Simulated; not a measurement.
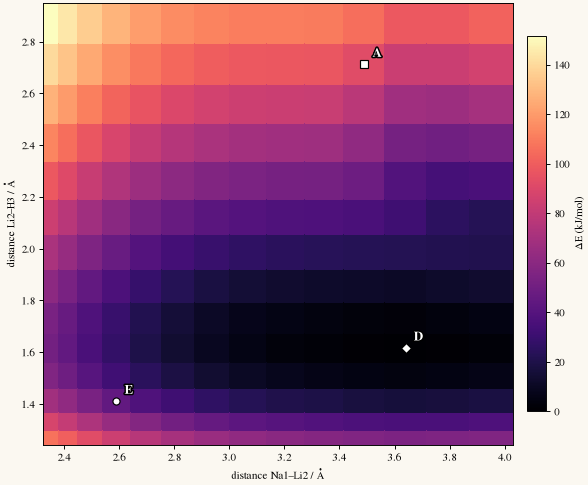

The system Na + LiH, spin multiplicity 2. 
- First axis: distance Na1–Li2. Second axis: distance Li2–H3.
- Nothing is relaxed (the angle Na1–Li2–H3 is fixed at 180 degrees).
- The grid has 14 × 14 points.
- Points are written as (first, second).
- All energies are given in kJ/mol relative to the lowest grid point.
- The D4 coefficients can switch as the alkali atoms part, which puts small steps into the map.
- Theory: UKS PBE-D4/def2-SVPD.

Drawn: one coloured cell a grid point, lettered points.

> Rank the lettered points by energy, lowest first.

D (0 kJ/mol), E (45 kJ/mol), A (92 kJ/mol).

Time and hardware: the run behind this (3 atoms in its input) took 9 min (wall time) on one thread of Arm Neoverse V2. The host was shared, so the time is rough. The program was a development build.
